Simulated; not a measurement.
# What a change does: geometry relaxation on C7HN

System: C7HN, SMILES [C-]#[N+]C#CC#CC#C.
Method of run A: RKS LDA/def2-SVP.

Text and figures count atoms from 1; the logs count them from 0 in places.

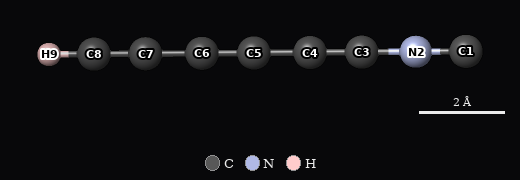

The structure as given in the input (ball-and-stick view, seen on its broad side; atoms are numbered from 1 in the order of the input). Bond lengths as drawn: C–C 1.23 to 1.36 Å, C–H 1.08 Å and C–N 1.21 to 1.30 Å.

### The input, run A
```yaml
crystal:
  periodic: [false, false, false]
  atoms:
    - { symbol: C, position_ang: [0.0, 0.0, -5.0568543] }
    - { symbol: "N", position_ang: [0.0, 0.0, -3.85154653] }
    - { symbol: C, position_ang: [0.0, 0.0, -2.5550985] }
    - { symbol: C, position_ang: [0.0, 0.0, -1.31263134] }
    - { symbol: C, position_ang: [0.0, 0.0, 0.03482633] }
    - { symbol: C, position_ang: [0.0, 0.0, 1.28123871] }
    - { symbol: C, position_ang: [0.0, 0.0, 2.63655267] }
    - { symbol: C, position_ang: [0.0, 0.0, 3.87092274] }
    - { symbol: H, position_ang: [0.0, 0.0, 4.95260022] }
basis:
  gaussian: { orbitals: def2-SVP }
hamiltonian:
  xc: lda
relax:
  f_tol: 0.002
  max_steps: 150
```

Command:
```bash
dft run input.yaml --threads 4 --pin off --max-ram 10240MiB --backend cpu --events-out ev --progress --plain --runs-dir out
```

Hardware: 4 threads of Intel Xeon @ 2.50GHz (Skylake/Cascade Lake), 189 GiB of memory available, shared host.

### Output, shortened to warnings, some set-up lines, iterations and results (run A)
```
[...]
mean field evaluation 1: about -8663.7247 eV, gradient 5.8e1 eV
mean field evaluation 2: about -8641.0846 eV, gradient 9.7e1 eV
mean field evaluation 4: about -8672.6699 eV, gradient 1.4e1 eV
mean field evaluation 8: about -8673.1504 eV, gradient 1.4e0 eV
mean field evaluation 16: about -8673.1111 eV, gradient 3.4e-3 eV
relax step   1: F+E_penalty+E_count = -8673.11110177 eV  Δ(F+E_penalty+E_count) = +0.000e0 eV  max|allowed force component| = 6.934e-1 eV/Å  Δτ_max = 0.0000 Å  (35 SCF iters, …
relax step   2: F+E_penalty+E_count = -8673.12315042 eV  Δ(F+E_penalty+E_count) = -1.205e-2 eV  max|allowed force component| = 1.638e-1 eV/Å  Δτ_max = 0.0226 Å  (35 SCF …
mean field evaluation 32: about -8673.1678 eV, gradient 5.4e-1 eV
relax step   3: F+E_penalty+E_count = -8673.12359525 eV  Δ(F+E_penalty+E_count) = -4.448e-4 eV  max|allowed force component| = 3.061e-2 eV/Å  Δτ_max = 0.0036 Å  (36 SCF …
relax step   4: F+E_penalty+E_count = -8673.12360678 eV  Δ(F+E_penalty+E_count) = -1.153e-5 eV  max|allowed force component| = 3.478e-3 eV/Å  Δτ_max = 0.0002 Å  (24 SCF …
relax step   5: F+E_penalty+E_count = -8673.12360686 eV  Δ(F+E_penalty+E_count) = -8.212e-8 eV  max|allowed force component| = 6.757e-4 eV/Å  Δτ_max = 0.0000 Å  (22 SCF …
mean field evaluation 64: about -8673.1236 eV, gradient 1.3e-1 eV
mean field -8673.12360686 eV, -318.7314136977 hartree, gradient 2.3e-5 eV, S^2 0.000000; 1 other end points of the search recorded, 0 dependent functions left out
the calculation of the forces begins
reference -8673.12363477 eV, -318.7314147234 hartree; 25, 25 occupied and 92, 92 virtual orbitals, 1336 factors
Total energy: -8673.12363477 eV, -318.7314147234 hartree
Atom 0 at    -0.000000     0.000000    -5.030778 Å, force    -0.000000     0.000000    -0.000099 eV/Å
Atom 1 at    -0.000000     0.000000    -3.832345 Å, force     0.000000     0.000000     0.000063 eV/Å
Atom 2 at     0.000000    -0.000000    -2.546356 Å, force    -0.000000    -0.000000     0.000028 eV/Å
Atom 3 at     0.000000    -0.000000    -1.306991 Å, force    -0.000000    -0.000000    -0.000061 eV/Å
Atom 4 at     0.000000    -0.000000     0.031707 Å, force     0.000000     0.000000    -0.000123 eV/Å
Atom 5 at     0.000000    -0.000000     1.274695 Å, force     0.000000     0.000000     0.000274 eV/Å
Atom 6 at     0.000000    -0.000000     2.620870 Å, force    -0.000000    -0.000000     0.000652 eV/Å
Atom 7 at    -0.000000     0.000000     3.851847 Å, force    -0.000000     0.000000    -0.000676 eV/Å
Atom 8 at    -0.000000     0.000000     4.937362 Å, force     0.000000     0.000000    -0.000058 eV/Å
Dipole moment:     0.000000    -0.000000     0.855484 e Å
```

For run B the input was changed thus:
```diff
-  xc: lda
+  xc: pbe
+  dispersion: d4
```

Predict how the results change.

The total energies belong to different models, so their difference says nothing on which is more stable or more accurate. The functional changes from LDA to PBE.

### Output, shortened to warnings, some set-up lines, iterations and results (run B)
```
[...]
mean field evaluation 1: about -8732.2776 eV, gradient 5.6e1 eV
mean field evaluation 2: about -8711.2795 eV, gradient 9.4e1 eV
mean field evaluation 4: about -8740.2031 eV, gradient 1.9e1 eV
mean field evaluation 8: about -8741.1494 eV, gradient 8.5e-1 eV
mean field evaluation 16: about -8741.1064 eV, gradient 2.9e-3 eV
relax step   1: F+E_penalty+E_count = -8741.30827955 eV  Δ(F+E_penalty+E_count) = +0.000e0 eV  max|allowed force component| = 1.095e-2 eV/Å  Δτ_max = 0.0000 Å  (37 SCF iters, …
relax step   2: F+E_penalty+E_count = -8741.30828101 eV  Δ(F+E_penalty+E_count) = -1.461e-6 eV  max|allowed force component| = 4.146e-3 eV/Å  Δτ_max = 0.0001 Å  (22 SCF …
mean field evaluation 32: about -8741.1064 eV, gradient 1.7e-5 eV
relax step   3: F+E_penalty+E_count = -8741.30828124 eV  Δ(F+E_penalty+E_count) = -2.253e-7 eV  max|allowed force component| = 5.336e-4 eV/Å  Δτ_max = 0.0001 Å  (22 SCF …
1336 factors; their error is unknown
mean field -8741.10640279 eV, -321.2297353677 hartree, gradient 1.7e-5 eV, S^2 0.000000; 1 other end points of the search recorded, 0 dependent functions left out
the calculation of the forces begins
reference -8741.10643272 eV, -321.2297364676 hartree; 25, 25 occupied and 92, 92 virtual orbitals, 1336 factors
Total energy: -8741.30831117 eV, -321.2371553638 hartree
Atom 0 at    -0.000000     0.000000    -5.056692 Å, force     0.000000     0.000000     0.000177 eV/Å
Atom 1 at    -0.000000     0.000000    -3.851374 Å, force    -0.000000    -0.000000    -0.000105 eV/Å
Atom 2 at     0.000000    -0.000000    -2.555028 Å, force    -0.000000    -0.000000     0.000165 eV/Å
Atom 3 at     0.000000    -0.000000    -1.312514 Å, force     0.000000     0.000000    -0.000200 eV/Å
Atom 4 at     0.000000    -0.000000     0.034768 Å, force     0.000000     0.000000     0.000131 eV/Å
Atom 5 at     0.000000    -0.000000     1.281236 Å, force     0.000000    -0.000000    -0.000111 eV/Å
Atom 6 at     0.000000    -0.000000     2.636400 Å, force    -0.000000     0.000000     0.000401 eV/Å
Atom 7 at    -0.000000     0.000000     3.870791 Å, force     0.000000     0.000000    -0.000533 eV/Å
Atom 8 at    -0.000000     0.000000     4.952422 Å, force     0.000000     0.000000     0.000075 eV/Å
Dipole moment:     0.000000     0.000000     0.820789 e Å
```

### The two runs side by side

| quantity | run A | run B |
| --- | --- | --- |
| outcome | converged | converged |
| total energy (hartree) | −318.731415 | −321.237155 |
| largest force (eV/Å) | 0.001 | 0.001 |
| basis functions | 117 | 117 |
| wall time (shared host) | 8.2 s | 7.6 s |
